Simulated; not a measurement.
A series of calculations on CH3ClSi and related structures

### Relaxation

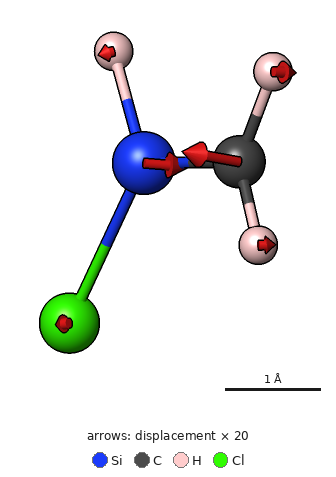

This is a relaxation of CH3ClSi. The starting structure is drawn; red arrows show the displacements, 20 times their true length. The two geometries are superimposed by the best rigid fit.

The picture is a ball-and-stick view, seen from a free direction.

It is one of the separated products of a reaction.

Computed with RKS PBE0-D4/def2-TZVP.

Input file:
```yaml
crystal:
  periodic: [false, false, false]
  atoms:
    - {symbol: Si, position_ang: [-0.781942, 0.485144, 0.829958]}
    - {symbol: C, position_ang: [0.808494, 0.470340, 0.243086]}
    - {symbol: H, position_ang: [-1.839916, 1.402139, 0.377414]}
    - {symbol: Cl, position_ang: [-1.499871, -0.875109, 2.137754]}
    - {symbol: H, position_ang: [1.132063, 1.255135, -0.432711]}
    - {symbol: H, position_ang: [1.573976, -0.202679, 0.608803]}
basis:
  gaussian: {orbitals: def2-TZVP}
hamiltonian: {xc: pbe0, dispersion: d4}
relax: {f_tol: 0.005, max_steps: 200}
```

Launched with:
```bash
dft run in.yaml --threads 4 --pin off --events-out ev --progress --plain --max-ram 9574MiB
```

### Describe the change and its energy.

The atom that moves furthest after the best rigid fit is C2 (0.038 Å). By element the largest moves are C 0.038 Å, Si 0.026 Å, H 0.015 Å, Cl 0.010 Å. Some distances before and after: Si1–Cl4 2.019 → 2.030 Å, Si1–C2 1.695 → 1.689 Å. Over 6 accepted moves (7 points after the start) the energy falls by 0.80 kJ/mol. The largest force component goes from 0.3 to 0.00096 eV/Å. The line search rejected the trial step at point 1 of the run, counted from 0.

### Relaxation

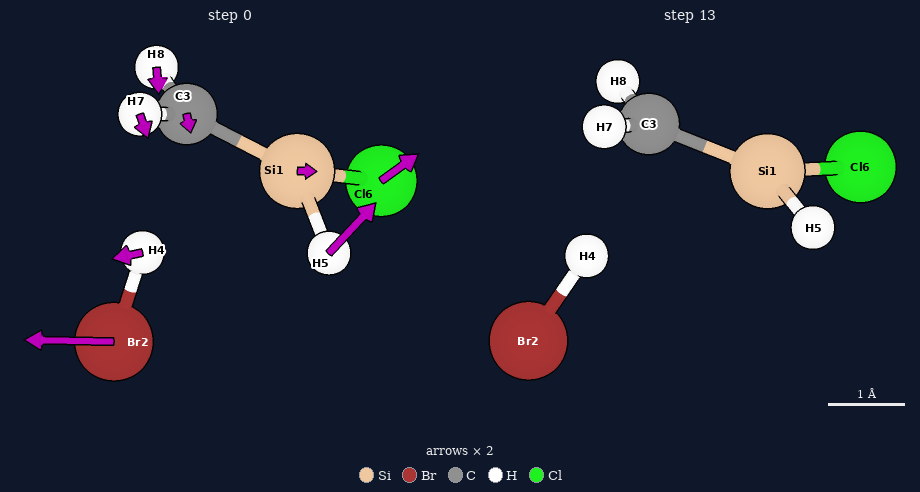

The structure of CH₄BrClSi (started from a transition state, displaced along its imaginary mode) before (left) and after (right) a relaxation, at one scale. The purple arrows give the displacements, 2 times their true length.

A ball-and-stick model, seen at a tilt.

Computed with an electronic-structure code, RKS PBE0-D4/def2-TZVP. Settings: force threshold 0.005 eV/Å; at most 200 steps.

Question: What changed between the two?

Answer: The largest move after the best rigid fit is that of Br2, 0.61 Å. By element the largest moves are Br 0.61 Å, H 0.49 Å, Cl 0.33 Å, C 0.14 Å, Si 0.14 Å. Among the contacts that change: Si1–Br2 3.511 → 4.088 Å, Br2–H4 1.324 → 1.461 Å, Si1–C3 1.650 → 1.695 Å, Si1–H5 1.514 → 1.471 Å. Bond angles that change, for instance: H5–Si1–Cl6 109.0° → 111.3°, Si1–C3–H7 121.5° → 119.3°, H7–C3–H8 114.7° → 116.7°. After 13 geometry steps the energy has fallen by 0.447 eV. Largest force component: 3.1 eV/Å at the start, 0.0039 eV/Å at the end.

### Reaction

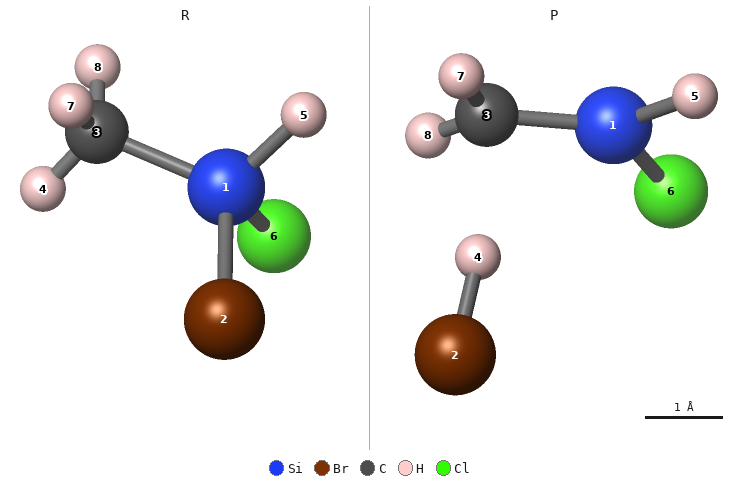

Reactant (R) and product (P) of one elementary step of CH4BrClSi. A ball-and-stick model, seen at a tilt.

Stationary points at PBE0-D4/def2-TZVP, single-point energies with CCSD(T)/CBS, RPA@PBE, B3LYP-D4 (def2-TZVPP where no basis is named). The energies are electronic, without zero-point or thermal terms, and both ends are the minima reached downhill from the saddle, with any fragments still in contact. CCSD(T)/CBS stands for a frozen-core estimate: MP2 correlation extrapolated from def2-TZVPP and def2-QZVPP, CCSD(T) minus MP2 from the smaller set.

R:
```xyz
8

Si   -0.8125   -0.0662    0.0072
Br   -1.3593   -1.0035   -1.9254
C     1.0062    0.2612    0.0519
H     1.5643   -0.6701   -0.0613
H    -1.6346    1.1534    0.1481
Cl   -1.3280   -1.3327    1.5336
H     1.2850    0.9376   -0.7593
H     1.2791    0.7203    1.0053
```

P:
```xyz
8

Si   -0.7925    0.4780    0.8240
Br    0.2848   -1.7158   -2.4526
C     0.8027    0.4766    0.2500
H     0.3732   -0.8106   -1.3088
H    -1.8541    1.3869    0.3638
Cl   -1.5100   -0.8892    2.1248
H     1.1254    1.2646   -0.4224
H     1.5706   -0.1906    0.6213
```

### Predict the saddle point between them and the barrier.

Counted by bonded pieces, R holds CH₄BrClSi and P holds CH₃ClSi + HBr. From R over the saddle to P, a bond forms: Br2–H4 (3.48 → 1.60 → 1.46 Å). Bonds break: Si1–Br2 (2.22 → 3.19 → 4.09 Å), C3–H4 (1.09 → 1.67 → 2.07 Å). The saddle has one imaginary mode, 458i cm⁻¹. With CCSD(T)/CBS the barrier is 347.8 kJ/mol from R and 23.7 kJ/mol from P, and P lies 324.0 kJ/mol above R. By Pauling bond orders of the changing bonds the saddle lies closer to P, the higher end, as Hammond's postulate suggests.

```tsv
level	barrier from R (kJ/mol)	barrier from P (kJ/mol)	P less R (kJ/mol)
CCSD(T)/CBS	347.8	23.7	324.0
RPA@PBE	338.5	30.8	307.7
B3LYP-D4	325.0	18.0	307.0
```

Against CCSD(T)/CBS, RPA@PBE comes closest on the barrier from R (−9.2 kJ/mol) and B3LYP-D4 misses most (−22.8 kJ/mol).

Saddle geometry:

```xyz
8

Si   -0.7255    0.3203    0.5856
Br   -0.3653   -1.5138   -2.0035
C     0.9366    0.4782    0.2151
H     0.4231   -0.5691   -0.9869
H    -1.8048    1.1075   -0.0281
Cl   -1.4342   -1.0771    1.8409
H     1.2684    1.3338   -0.3642
H     1.7018   -0.0798    0.7413
```

The saddle point in the same view, with dashed sticks for the bonds that form or break:

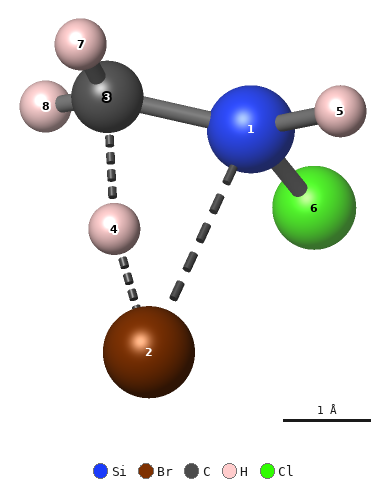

### Path

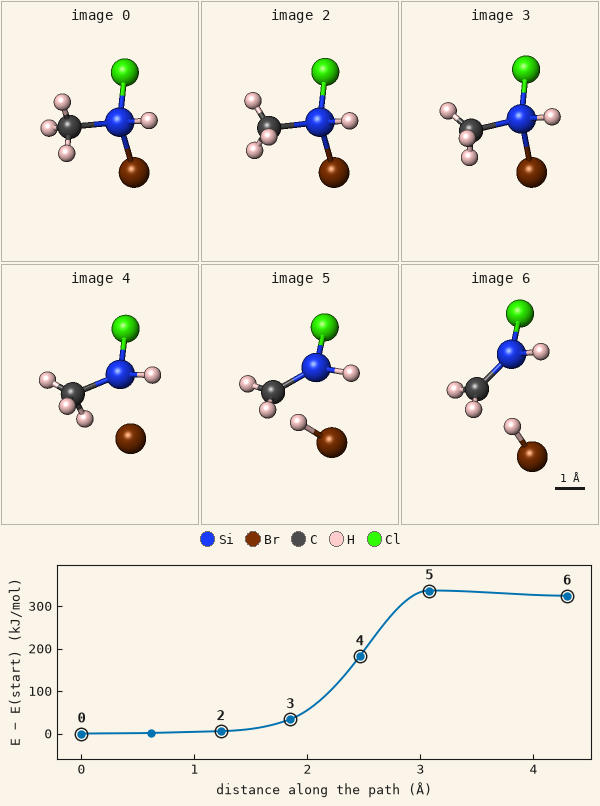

A nudged-elastic-band calculation for CH₄BrClSi. Images are numbered from 0 (start) to 6 (end). A ball-and-stick model, seen at a tilt.

These are results of an electronic-structure code, RKS PBE0-D4/def2-SVP, not measurements. Set-up: 5 movable images; climbing image.

Q: What happens along the path, and what is the barrier?

A: The highest point, image 5, lies 336.6 kJ/mol above the start and 12.2 kJ/mol above the end; the end is at +324.4 kJ/mol relative to the start. Breaking: C–H (1.09 → 2.07 Å), Br–Si (2.22 → 4.09 Å). Forming: Br–H (3.48 → 1.46 Å). The band converged in 15 iterations. The largest component of the band force went from 3.6 to 0.024 eV/Å. The climbing image converged on the top of the path. The largest force component is 0.25 eV/Å at the start and 0.29 eV/Å at the end; unless such forces sit on atoms held in place, that end is no minimum, and the barrier measured from it can be far off.

Timing: 12 of the runs behind this (inputs of 6 to 8 atoms) took 2 s to 2.5 min of wall time each (median 6.2 s), on 4 threads of Intel Xeon Platinum 8488C. For example: B3LYP-D4/def2-TZVPP (3 runs, 8 atoms), 2 to 2.7 s each; PBE0-D4/def2-TZVP relaxation (6 atoms), 9 s; PBE0-D4/def2-TZVP (8 atoms), 38 s; PBE0-D4/def2-TZVP vibrational analysis (3 runs, 8 atoms), 88 to 99 s each. This isn't a like-for-like benchmark. The hosts were shared, and the program was a development build.
